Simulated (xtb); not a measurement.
CH$_{4}$AlNO: energy and gradient calculation

The run: energy and gradient calculation of CH$_{4}$AlNO, SMILES N[C](=O)[AlH2]. Method and program: GFN1-xTB (xtb 6.7.1).

The geometry comes from this level: PBE0-D4/def2-TZVP.

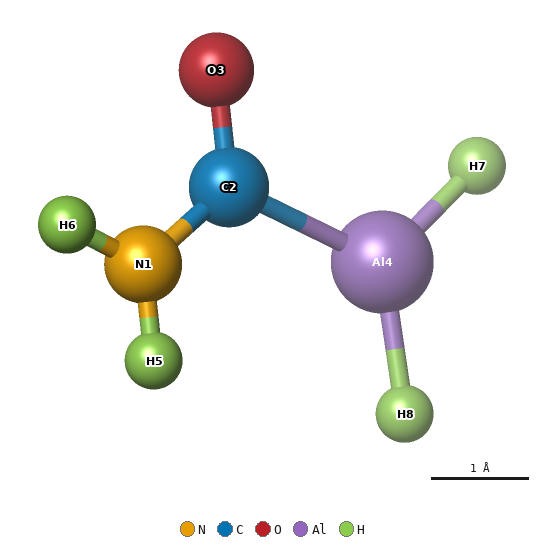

Fig. 1: The input geometry (ball-and-stick view, seen at a tilt; atoms are numbered from 1 in the order of the input). Sticks mark near contacts.

### Input (mol.coord)
```
$coord
      0.916517170443      1.480789391257      2.117060177418  n
     -0.682569076215      1.051443615742      0.155524460057  c
     -2.390125602427      2.519760814576     -0.355457484042  o
     -0.314828372363     -2.045817502520     -2.022384898574  al
      2.320772653653      0.275333096358      2.534689650961  h
      0.696364076925      3.048695156859      3.183432629545  h
     -2.258033746315     -2.414692042047     -4.252828643470  h
      1.885946672377     -4.023226919328     -1.465860554872  h
$end
```

### File xcontrol
```
$chrg 0
$spin 0
$end
```

Launched with:
```bash
xtb --acc 1 --input xcontrol --gfn 1 --grad -- mol.coord | tee out.txt
```

### Log
```
* xtb version 6.7.1
   ID    Z sym.   atoms
    1    7 n      1
    2    6 c      2
    3    8 o      3
    4   13 al     4
    5    1 h      5-8

           -------------------------------------------------
          |                Calculation Setup                |
           -------------------------------------------------

          program call               : xtb --acc 1 --input xcontrol --gfn 1 --grad -- mol.coord
          coordinate file            : mol.coord
          omp threads                :                     1

           -------------------------------------------------
          |                 G F N 1 - x T B                 |
           -------------------------------------------------

      * Hamiltonian:
        H0-scaling (s, p, d)           1.850000    2.250000    2.000000
        zeta-weighting                 0.000000
      * Dispersion:
        s8                             2.400000
        a1                             0.630000
        a2                             5.000000
        s9                             0.000000
      * Repulsion:
        kExp                           1.500000
        rExp                           1.000000
      * Coulomb:
        alpha                          2.000000
        third order                    atomic
        anisotropic                    false
      * Halogen bond correction:
        rad-scale                      1.300000
        damping                        0.440000

          ...................................................
          :                      SETUP                      :
          :.................................................:
          :  # basis functions                  30          :
          :  # atomic orbitals                  29          :
          :  # shells                           17          :
          :  # electrons                        22          :
          :  # halogen bonds                     0          :
          :  max. iterations                   250          :
          :  Hamiltonian                  GFN1-xTB          :
          :  restarted?                      false          :
          :  GBSA solvation                  false          :
          :  PC potential                    false          :
          :  electronic temp.          300.0000000     K    :
          :  accuracy                    1.0000000          :
          :  -> integral cutoff          0.2500000E+02      :
          :  -> integral neglect         0.1000000E-07      :
          :  -> SCF convergence          0.1000000E-05 Eh   :
          :  -> wf. convergence          0.2000000E-04 e    :
          :  Broyden damping             0.4000000          :
          :  net charge                          0          :
          :  unpaired electrons                  0          :
          ...................................................

 iter      E             dE          RMSdq      gap      omega  full diag
   1    -13.4205593 -0.134206E+02  0.650E+00    4.67       0.0  T
   2    -13.5333681 -0.112809E+00  0.411E+00    3.70       1.0  T
   3    -13.5397713 -0.640319E-02  0.198E+00    4.04       1.0  T
   4    -13.5451290 -0.535776E-02  0.264E-01    3.86       1.0  T
   5    -13.5452821 -0.153114E-03  0.423E-02    3.88       1.0  T
   6    -13.5452861 -0.393355E-05  0.312E-03    3.89      11.3  T
   7    -13.5452861 -0.523801E-07  0.122E-03    3.89      29.1  T
   8    -13.5452861 -0.278424E-08  0.152E-04    3.89     233.3  T
   9    -13.5452861 -0.111953E-09  0.108E-04    3.89     328.1  T

   *** convergence criteria satisfied after 9 iterations ***

         #    Occupation            Energy/Eh            Energy/eV
      -------------------------------------------------------------
         1        2.0000           -0.8023874             -21.8341
       ...           ...                  ...                  ...
         5        2.0000           -0.5752321             -15.6529
         6        2.0000           -0.5652806             -15.3821
         7        2.0000           -0.5372489             -14.6193
         8        2.0000           -0.5114050             -13.9160
         9        2.0000           -0.4572751             -12.4431
        10        2.0000           -0.4568811             -12.4324
        11        2.0000           -0.3971593             -10.8073 (HOMO)
        12                         -0.2543851              -6.9222 (LUMO)
        13                         -0.2174836              -5.9180
        14                         -0.1550863              -4.2201
        15                         -0.1283728              -3.4932
        16                         -0.1097446              -2.9863
       ...                                ...                  ...
        29                          1.0454326              28.4477
      -------------------------------------------------------------
                  HL-Gap            0.1427743 Eh            3.8851 eV
             Fermi-level           -0.3257722 Eh           -8.8647 eV

 SCC (total)                   0 d,  0 h,  0 min,  0.004 sec
 SCC setup                      ...        0 min,  0.000 sec (  1.327%)
 Dispersion                     ...        0 min,  0.000 sec (  0.634%)
 classical contributions        ...        0 min,  0.000 sec (  0.263%)
 integral evaluation            ...        0 min,  0.001 sec ( 26.037%)
 iterations                     ...        0 min,  0.001 sec ( 25.810%)
 molecular gradient             ...        0 min,  0.002 sec ( 43.868%)
 printout                       ...        0 min,  0.000 sec (  1.948%)

         :::::::::::::::::::::::::::::::::::::::::::::::::::::
         ::                     SUMMARY                     ::
         :::::::::::::::::::::::::::::::::::::::::::::::::::::
         :: total energy             -13.439484053605 Eh    ::
         :: gradient norm              0.030544793013 Eh/a0 ::
         :: HOMO-LUMO gap              3.885085538268 eV    ::
         ::.................................................::
         :: SCC energy               -13.545286131051 Eh    ::
         :: -> electrostatic           0.067051681527 Eh    ::
         :: repulsion energy           0.107786682759 Eh    ::
         :: dispersion energy         -0.001984605313 Eh    ::
         :: halogen bond corr.         0.000000000000 Eh    ::
         :: add. restraining           0.000000000000 Eh    ::
         :: total charge               0.000000000000 e     ::
         :::::::::::::::::::::::::::::::::::::::::::::::::::::

           -------------------------------------------------
          |                Property Printout                |
           -------------------------------------------------

    * Orbital Energies and Occupations

         #    Occupation            Energy/Eh            Energy/eV
      -------------------------------------------------------------
         1        2.0000           -0.8023874             -21.8341
         2        2.0000           -0.7668553             -20.8672
         3        2.0000           -0.6298284             -17.1385
         4        2.0000           -0.6105399             -16.6136
         5        2.0000           -0.5752321             -15.6529
         6        2.0000           -0.5652806             -15.3821
         7        2.0000           -0.5372489             -14.6193
         8        2.0000           -0.5114050             -13.9160
         9        2.0000           -0.4572751             -12.4431
        10        2.0000           -0.4568811             -12.4324
        11        2.0000           -0.3971593             -10.8073 (HOMO)
        12                         -0.2543851              -6.9222 (LUMO)
        13                         -0.2174836              -5.9180
        14                         -0.1550863              -4.2201
        15                         -0.1283728              -3.4932
        16                         -0.1097446              -2.9863
        17                         -0.0826760              -2.2497
        18                         -0.0566365              -1.5412
        19                         -0.0482412              -1.3127
        20                         -0.0427821              -1.1642
        21                         -0.0234945              -0.6393
        22                          0.0568754               1.5477
       ...                                ...                  ...
        29                          1.0454326              28.4477
      -------------------------------------------------------------
                  HL-Gap            0.1427743 Eh            3.8851 eV
             Fermi-level           -0.3257722 Eh           -8.8647 eV

  Mulliken/CM5 charges         n(s)   n(p)   n(d)
     1n    -0.40852 -0.85687   1.417  3.991  0.000
     2c     0.37453  0.49863   1.052  2.573  0.000
     3o    -0.51302 -0.55051   1.709  4.804  0.000
     4al    0.35711  0.18520   1.365  1.061  0.217
     5h     0.22211  0.41539   0.778  0.000  0.000
     6h     0.24333  0.43516   0.757  0.000  0.000
     7h    -0.11761 -0.04185   1.118  0.000  0.000
     8h    -0.15793 -0.08514   1.158  0.000  0.000

Wiberg/Mayer (AO) data.
largest (>0.10) Wiberg bond orders for each atom

 ---------------------------------------------------------------------------
     #   Z sym  total        # sym  WBO       # sym  WBO       # sym  WBO
 ---------------------------------------------------------------------------
     1   7 n    3.284 --     2 c    1.228     5 h    0.918     6 h    0.907
                             3 o    0.160
     2   6 c    3.745 --     3 o    1.605     1 n    1.228     4 al   0.770
     3   8 o    2.056 --     2 c    1.605     4 al   0.237     1 n    0.160
     4  13 al   2.756 --     7 h    0.842     8 h    0.830     2 c    0.770
                             3 o    0.237
     5   1 h    0.958 --     1 n    0.918
     6   1 h    0.947 --     1 n    0.907
     7   1 h    0.984 --     4 al   0.842
     8   1 h    0.976 --     4 al   0.830
 ---------------------------------------------------------------------------

Topologies differ in total number of bonds
Writing topology from bond orders to xtbtopo.mol

 dipole moment from electron density (au)
     X       Y       Z
   1.4562  -0.4896   1.0620  total (Debye):    4.747

           -------------------------------------------------
          | TOTAL ENERGY              -13.439484053605 Eh   |
          | GRADIENT NORM               0.030544793013 Eh/α |
          | HOMO-LUMO GAP               3.885085538268 eV   |
           -------------------------------------------------

------------------------------------------------------------------------
------------------------------------------------------------------------
 total:
 *  cpu-time:     0 d,  0 h,  0 min,  0.008 sec
 * ratio c/w:     1.000 speedup
 SCF:
 *  cpu-time:     0 d,  0 h,  0 min,  0.004 sec
 * ratio c/w:     1.000 speedup
```

### Standard error
```
normal termination of xtb
```

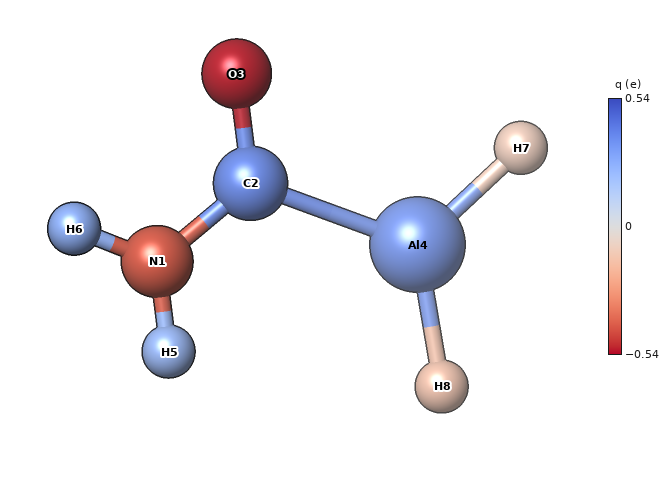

Fig. 2: Mulliken charges, as the colour of each atom (ball-and-stick view, seen at a tilt; atoms are numbered from 1 in the order of the input). By element: N −0.41, C +0.37, O −0.51, Al +0.36 and H −0.16 to +0.24 e.

### Key numbers

- outcome: converged
- electrons treated: 22
- total energy: −13.439484 hartree
- dispersion energy: −0.001985 hartree
- basis functions: 30
- largest force: 1.259 eV/Å
- HOMO: −10.81 eV
- LUMO: −6.92 eV
- dipole moment: 4.75 D
- hardware: 1 thread of Intel Xeon (Granite Rapids), 64 GiB of memory available, shared host
- peak memory: 0.071 GiB
